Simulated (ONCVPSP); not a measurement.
# Pseudopotential generation for Ni: ONCV, PBE

Do these settings give a usable potential? It is generated, then checked for transferability, scattering, ghosts and hardness.

Program: ONCVPSP 4.0.1. Reference atom: PBE, scalar-relativistic, spherical and spin-unpolarised. All values are calculated.

### Step 1. Settings

Typed settings, in words:

* element: nickel (Ni, Z = 28)
* type: optimised norm-conserving Vanderbilt (ONCV)
* frozen core: [Ne] 3s2
* valence charge: 16
* reference configuration: 3p6 3d8 4s2
* partial waves: 4s: rc 2.05 bohr, ncon 4, nbas 8, qcut 3.5 1/bohr, 1 projector; 3p: rc 1.15 bohr, ncon 4, nbas 7, qcut 10.8 1/bohr, 1 projector; 3d: rc 0.90 bohr, ncon 4, nbas 9, qcut 17.6 1/bohr, 1 projector
* local potential: polynomial inside 0.85 bohr (lpopt 5, dvloc0 4 Ha)
* core correction: Teter function, fcfact 3.5, rcfact 1.05

### Step 2. Generation

Input file Ni.dat:

```
# ATOM AND REFERENCE CONFIGURATION
# atsym  z   nc   nv     iexc    psfile
  Ni 28.00    4    3        4      upf
#
#   n    l    f
    1    0    2.00
    2    0    2.00
    2    1    6.00
    3    0    2.00
    3    1    6.00
    3    2    8.00
    4    0    2.00
#
# PSEUDOPOTENTIAL AND OPTIMIZATION
# lmax
    2
#
#   l,   rc,      ep,       ncon, nbas, qcut
    0    2.05    0.00    4    8    3.50
    1    1.15    0.00    4    7   10.80
    2    0.90    0.00    4    9   17.60
#
# LOCAL POTENTIAL
# lloc, lpopt,  rc(5),   dvloc0
    4    5    0.85    4.00
#
# VANDERBILT-KLEINMAN-BYLANDER PROJECTORs
# l, nproj, debl
    0    1    2.40
    1    1    0.60
    2    1    2.60
#
# MODEL CORE CHARGE
# icmod, fcfact, rcfact
    3    3.50    1.05
#
# LOG DERIVATIVE ANALYSIS
# epsh1, epsh2, depsh
   -4.00    5.00    0.02
#
# OUTPUT GRID
# rlmax, drl
    6.00    0.01
#
# TEST CONFIGURATIONS
# ncnf
    4
# nvcnf
#   n    l    f
    3
    3    1    6.00
    3    2    8.00
    4    0    1.00
#
    3
    3    1    6.00
    3    2    8.00
    4    0    0.00
#
    3
    3    1    6.00
    3    2    7.00
    4    0    0.00
#
    3
    3    1    6.00
    3    2    7.00
    4    0    2.00
#
```

Command:

```bash
$ oncvpsp.x < Ni.dat > Ni.out
```

Output in Ni.out (without the consistency checks and plot data):

```text
ONCVPSP  (Optimized Norm-Conservinng Vanderbilt PSeudopotential)
scalar-relativistic version 4.0.1

#   n    l    f        energy (Ha)
    1    0    2.00    -3.0179302E+02
    2    0    2.00    -3.6081658E+01
    2    1    6.00    -3.1041524E+01
    3    0    2.00    -4.0813551E+00
    3    1    6.00    -2.6234603E+00
    3    2    8.00    -3.2611809E-01
    4    0    2.00    -2.0737762E-01

Reference configufation results
  iterations    31
  all-electron total energy (Ha)   -1.52053716D+03

Begin loop to  construct optimized pseudo wave functions
and semi-local pseudopoentials for all angular momenta

Calculating optimized projector #   1

 for l=   0

    Fraction of norm inside rc  0.268663
    Optimizing pswf for qcut=   3.51 a_B^-1,  ecut=   6.15 Ha
    Residual kinetic energy error=  2.84D-04 Ha

    Energy error per electron        Cutoff
         Ha          eV             Ha
         0.01000     0.27211        3.22
         0.00100     0.02721        5.17
         0.00010     0.00272       10.41
         0.00001     0.00027       35.36

Calculating optimized projector #   1

 for l=   1

    Fraction of norm inside rc  0.880902
    Optimizing pswf for qcut=  10.79 a_B^-1,  ecut=  58.22 Ha
    Residual kinetic energy error=  2.91D-06 Ha

    Energy error per electron        Cutoff
         Ha          eV             Ha
         0.01000     0.27211       32.82
         0.00100     0.02721       41.37
         0.00010     0.00272       48.86
         0.00001     0.00027       54.83

Calculating optimized projector #   1

 for l=   2

    Fraction of norm inside rc  0.532988
    Optimizing pswf for qcut=  17.58 a_B^-1,  ecut= 154.60 Ha
    Residual kinetic energy error=  1.62D-06 Ha

    Energy error per electron        Cutoff
         Ha          eV             Ha
         0.01000     0.27211       95.17
         0.00100     0.02721      115.28
         0.00010     0.00272      131.03
         0.00001     0.00027      143.27

Construct Vanderbilt / Kleinmman-Bylander projectors

Model core correction analysis
  based on d2Exc/dn_idn_j

d2excae - all-electron derivatives

   -3.883720D-02   -2.894607D-02   -2.235711D-03
   -2.894630D-02   -2.657990D-02   -6.554948D-03
   -2.235406D-03   -6.553522D-03   -3.205955D-02

d2excps - pseudofunction derivatives with no core correction

   -4.413660D-02   -3.538373D-02   -1.781318D-03
   -3.538405D-02   -3.121125D-02   -6.507369D-03
   -1.780982D-03   -6.505876D-03   -3.225054D-02

rms 2nd derivative error    3.842383E-03

rmatch, rhocmatch    0.3757   62.5253

Teter function model core charge with specified parameters

d2excps - pseudofunction derivatives with core correction

   -4.353505D-02   -3.506815D-02   -1.780546D-03
   -3.506846D-02   -3.106353D-02   -6.506866D-03
   -1.780210D-03   -6.505373D-03   -3.225054D-02

rms 2nd derivative error    3.614615E-03

Pseudoatom total energy -126.872325

Diagnostic tests using Vanderbilt-Kleinman-Bylander pseudopotentials
  1 or more projectors used as specified by nproj input data

   l    rcore       rmatch      e in        delta e   norm test  slope test

   0   2.0543688   2.1167439  -0.2073776  -0.0000006   1.0000003   0.9999857

   1   1.1568373   1.1919613  -2.6234603  -0.0000117   0.9999915   1.0000060

   2   0.9052219   0.9327064  -0.3261181   0.0000104   1.0000065   1.0000102

 Testing for bound ghosts
   n   l    E NL Schr. Eq   E Basis Diag.   E Cutoff

       0                       -5.243920     44.13  WARNING - GHOST(-)
   1   0       -0.207378       -0.198220     44.13

   2   1       -2.623472       -2.623408    116.18

   3   2       -0.326108       -0.291081    419.75

 Testing for highly-localized positive-energy ghosts
       l    <radius>/rc     E Basis Diag.   E Cutoff

Test configuration 0

   n   l     f        eae           eps        diff
   1   0  2.0000 -301.79302479
   2   0  2.0000  -36.08165790
   2   1  6.0000  -31.04152425
   3   0  2.0000   -4.08135507
   3   1  6.0000   -2.62346029   -2.62347199   -1.17D-05
   3   2  8.0000   -0.32611809   -0.32610774    1.04D-05
   4   0  2.0000   -0.20737762   -0.20737820   -5.80D-07

    Total energies and differences
      AE_ref= -1.52053716D+03  AE_tst= -1.52053716D+03  dif=  0.00D+00
      PS_ref= -1.26872325D+02  PS_tst= -1.26872325D+02  dif= -2.17D-12
      PSP excitation error=  2.17D-12

Test configuration 1

   n   l     f        eae           eps        diff
   1   0  2.0000 -302.12970706
   2   0  2.0000  -36.41105929
   2   1  6.0000  -31.37153017
   3   0  2.0000   -4.41610021
   3   1  6.0000   -2.95872329   -2.95618148    2.54D-03
   3   2  8.0000   -0.65871516   -0.65690669    1.81D-03
   4   0  1.0000   -0.48450941   -0.48496555   -4.56D-04

    Total energies and differences
      AE_ref= -1.52053716D+03  AE_tst= -1.52019455D+03  dif=  3.43D-01
      PS_ref= -1.26872325D+02  PS_tst= -1.26529501D+02  dif=  3.43D-01
      PSP excitation error= -2.13D-04

Test configuration 2

   n   l     f        eae           eps        diff
   1   0  2.0000 -302.52322818
   2   0  2.0000  -36.79354193
   2   1  6.0000  -31.75492161
   3   0  2.0000   -4.80484065
   3   1  6.0000   -3.34774717   -3.34165048    6.10D-03
   3   2  8.0000   -1.04241554   -1.03810393    4.31D-03

    Total energies and differences
      AE_ref= -1.52053716D+03  AE_tst= -1.51955692D+03  dif=  9.80D-01
      PS_ref= -1.26872325D+02  PS_tst= -1.25890831D+02  dif=  9.81D-01
      PSP excitation error= -1.25D-03

Test configuration 3

psatom: WARNING lschvkbb convergence error n,l,iter=   1   0  45
ea(ii),et,emin,emax -1.021759E+00 -1.051799E+00 -1.051799E+00 -1.051799E+00
run_config: WARNING for fully non-local PS atom, stg. 1
 WARNING no output for configuration 4

Test configuration 4

   n   l     f        eae           eps        diff
   1   0  2.0000 -302.39571931
   2   0  2.0000  -36.70881739
   2   1  6.0000  -31.66642388
   3   0  2.0000   -4.67362219
   3   1  6.0000   -3.20901234   -3.21387434   -4.86D-03
   3   2  7.0000   -0.88201478   -0.88504888   -3.03D-03
   4   0  2.0000   -0.55095517   -0.54832479    2.63D-03

    Total energies and differences
      AE_ref= -1.52053716D+03  AE_tst= -1.51994477D+03  dif=  5.92D-01
      PS_ref= -1.26872325D+02  PS_tst= -1.26278490D+02  dif=  5.94D-01
      PSP excitation error= -1.44D-03
```

Wall time 2.9 s (1 thread, shared host).

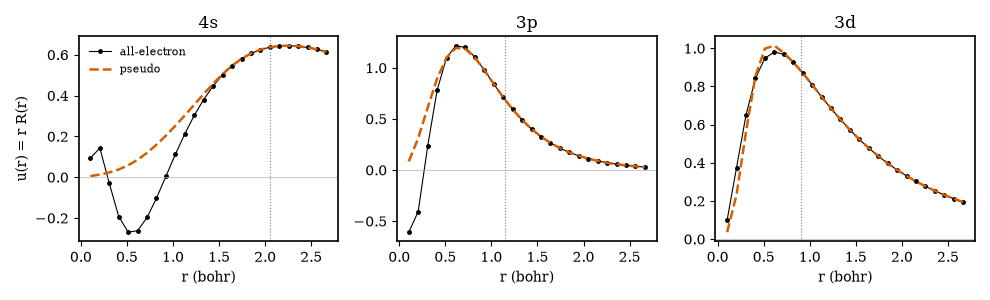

All-electron and pseudo partial waves (4s, 3p, 3d), with the matching radii dotted. The curves join 26 sampled radii, too few to resolve the innermost nodes.

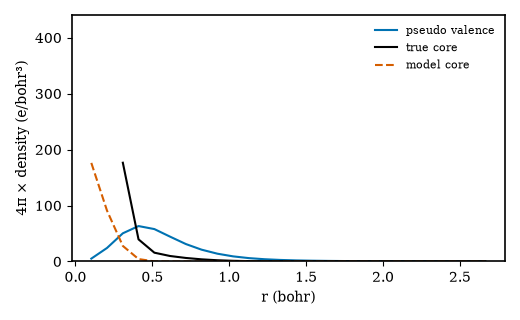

Valence density, true core and model core. The true core is left out near the nucleus, where the program caps it.

### Step 3. The configuration tests of the same run

1 test gave no usable energy difference (3p6 3d7 4s0).

Energies count from the reference configuration 3p6 3d8 4s2; the error is all-electron less pseudo.

```tsv
valence configuration	charge	ΔE all-electron (eV)	error AE − PS (meV)
3p6 3d8 4s1	+1	9.323	-5.8
3p6 3d8 4s0	+2	26.674	-34
3p6 3d7 4s2	+1	16.120	-39
```

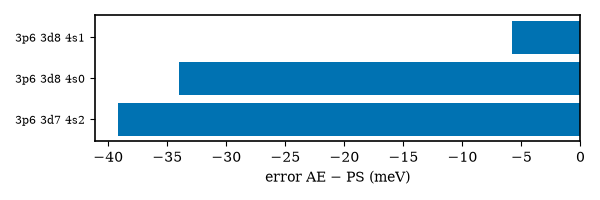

Error of the potential in each test configuration.

### Step 4. Logarithmic derivatives

Taken from the files of the generation run. The phase is arctan(r·R′/R) of the radial function R, unwrapped, with energies in Ha. A pole is an energy at which the radial function vanishes at the test radius. The pseudo phase is shifted by a multiple of π to meet the all-electron one at the reference energy. Levels narrower than the energy grid can be missing from the poles. The last column is the largest difference on the grid between −0.5 and +0.5 Ha.

| channel | radius (bohr) | reference (Ha) | poles AE | poles PS | window around the reference with phases within 0.05 rad (Ha) | largest difference near zero (rad) |
| --- | --- | --- | --- | --- | --- | --- |
| s | 2.08 | -0.21 | 1.68 | 1.46 | below 1.8 | 0.006 |
| p | 1.17 | -2.62 | -1.43 | -1.44 | below 2.4 | 0.008 |
| d | 0.92 | -0.33 | 2.92 | 3.07 | the whole range | 0.001 |

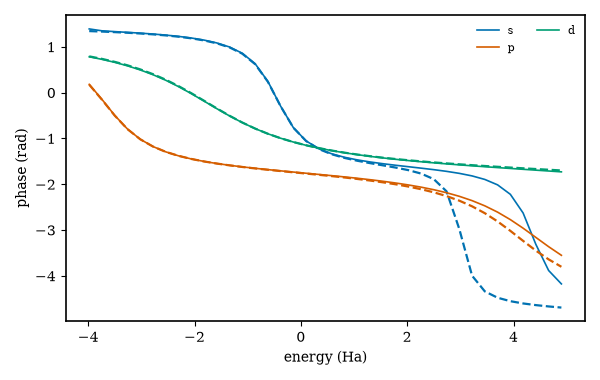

All-electron (solid) and pseudo (dashed) phases against energy.

### Step 5. Convergence and ghost test

From the same output: the cutoffs (Ha) at which the residual kinetic energy of the hardest occupied pseudo-wave falls to 1 and 0.1 mHa per electron are 115 Ha and 131 Ha.

The program's own ghost test: GHOST(-) flagged for s at -142.7 eV; no localised positive-energy state flagged.

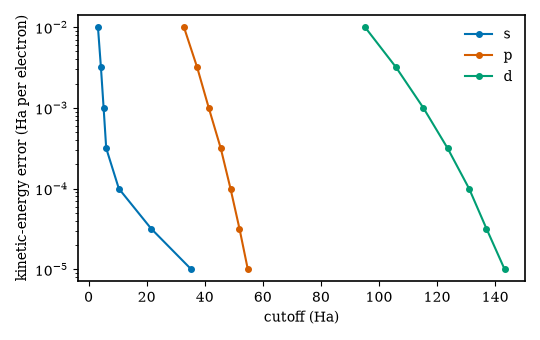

Convergence profile of the first projector's wave in each channel.

### Step 6. Results

| quantity | value |
| --- | --- |
| cutoffs for 1 and 0.1 mHa per electron, occupied waves | 115 Ha and 131 Ha |
| bound ghosts | s at -142.69 eV |
| GHOST(+) flags | none at low energy |
| largest test error (AE − PS) | -39 meV, for 3p6 3d7 4s2 (1 test unsolved) |
| largest phase difference near zero energy, channels read | 0.008 rad |
| rms error of d²Exc/dn², without and with the model core | 3.84 and 3.61 mHa |

**Reading.** It has a bound ghost (s), a state that the atom doesn't have, and that rules the file out. The worst unpolarised test, 3p6 3d7 4s2, is off by 39 meV on 16.1 eV; by total energies transferability rates as fair where solved. Of the tests 1 gave no usable energy difference, which is a warning in itself. By its cutoff, 115 Ha for the looser tolerance, it is very hard. At the looser tolerance the 3d wave is the slowest; 3p needs 41 Ha. Near zero energy the phases of the channels with partial waves agree within 0.008 rad.
